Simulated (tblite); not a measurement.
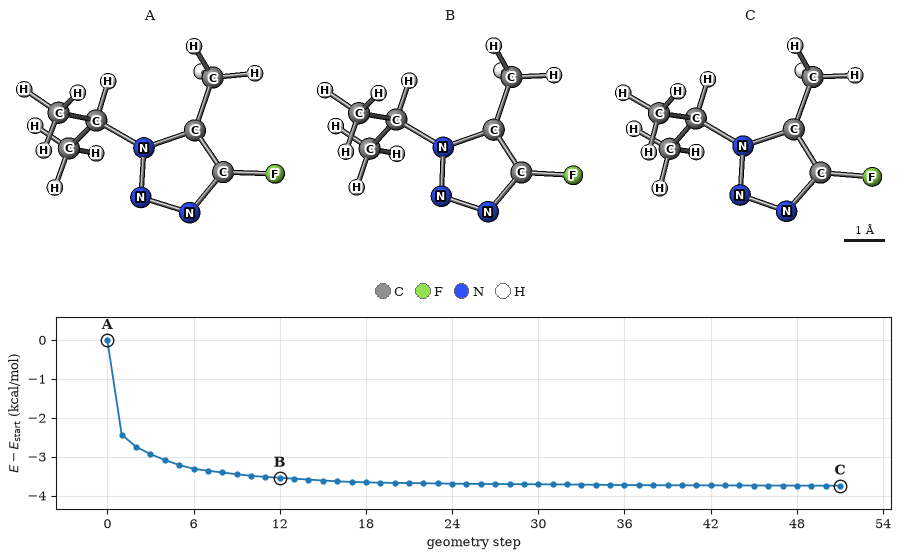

Frames of a relaxation of C$_{6}$H$_{10}$FN$_{3}$, marked on the history of the run. Style: ball-and-stick. Shown from a free direction.

These are results of GFN2-xTB geometry optimisation, gas phase (tblite 0.8.0), not measurements. 

Describe the path.

Answer. Over 51 geometry steps the energy falls by 3.74 kcal/mol. The atom that moves furthest after the best rigid fit is an H atom (0.14 Å). By element the largest moves are H 0.14 Å, F 0.11 Å, N 0.09 Å, C 0.07 Å. Near-neighbour distances that change, for instance: N–N 1.327 → 1.282 Å, C–N 1.365 → 1.336 Å, N–N 1.347 → 1.327 Å, C–C 1.368 → 1.385 Å. Bond angles that change, for instance: N–C–C 112.0° → 109.0°, C–C–H 107.1° → 110.0°, N–N–N 107.1° → 109.4°. The run took 0.37 s on 1 thread of Arm Neoverse V1, on a shared host. From step 0 to 12: an H atom moves most (0.07 Å), energy −3.54 kcal/mol. From step 12 to 51: H atoms move most (0.08 Å), energy −0.20 kcal/mol.
